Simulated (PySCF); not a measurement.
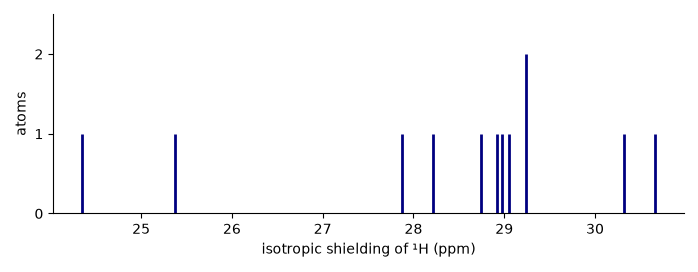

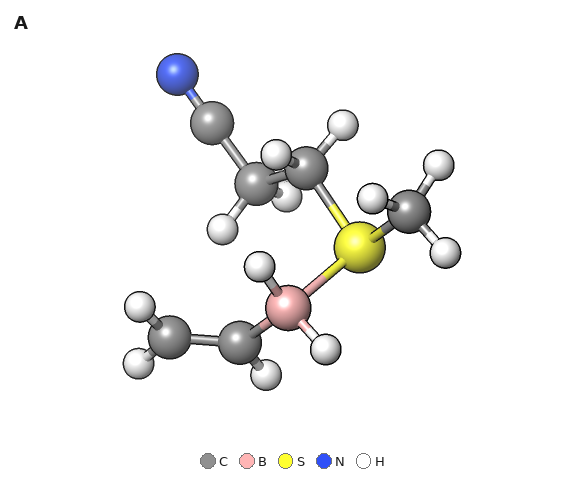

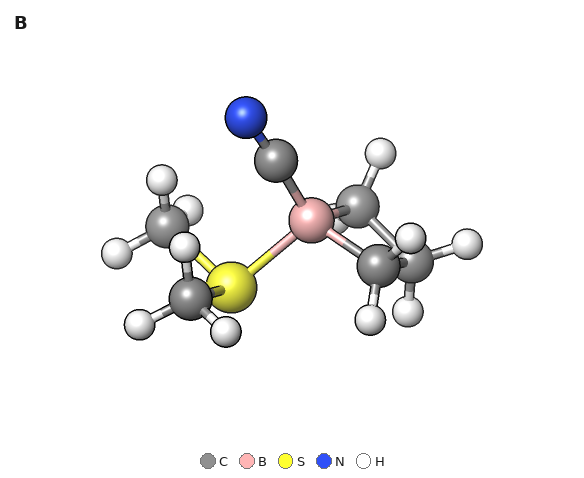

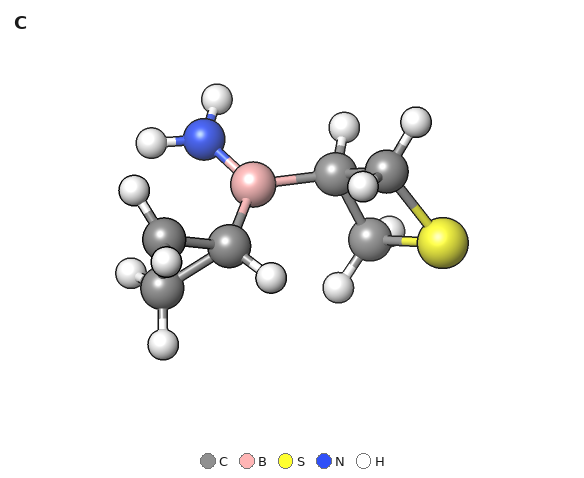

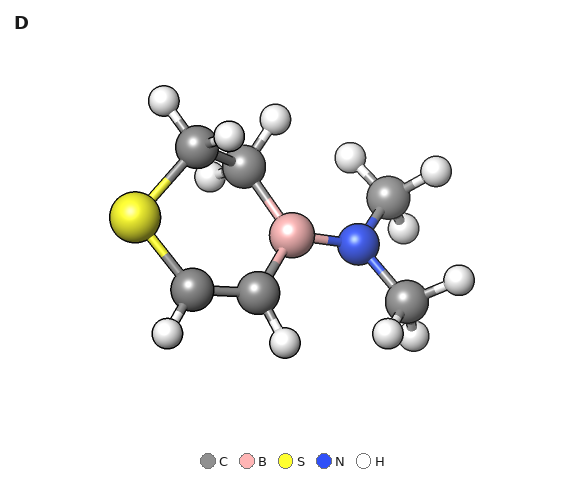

The sticks are computed shieldings of one of the molecules, for one fixed geometry (GFN2-xTB) with near-equal lines merged to their mean. Low shielding means a high chemical shift. Method: GIAO PBE0/pcSseg-1 NMR shielding, non-relativistic, gas phase (PySCF 2.14.0).

Which molecule gives this pattern?

Answer. D, `CN(C)B1C=CSCC1`. Its 12 H atoms give lines at 24.35, 25.37, 27.87, 28.21, 28.74, 28.92, 28.98, 29.05, 29.24 (2 atoms), 30.32, 30.66 ppm.

The geometry is semi-empirical. Around B such bond lengths and angles can be off by a tenth of an ångström or more and by several degrees, and values that hang on the shape move with them.

Time and hardware: 4 timed runs behind this (PBE0/pcSseg-1 NMR shielding; inputs of 21 atoms) took 80 to 81 s of wall time each, on one thread of Arm Neoverse N1. The hosts were shared with other jobs.
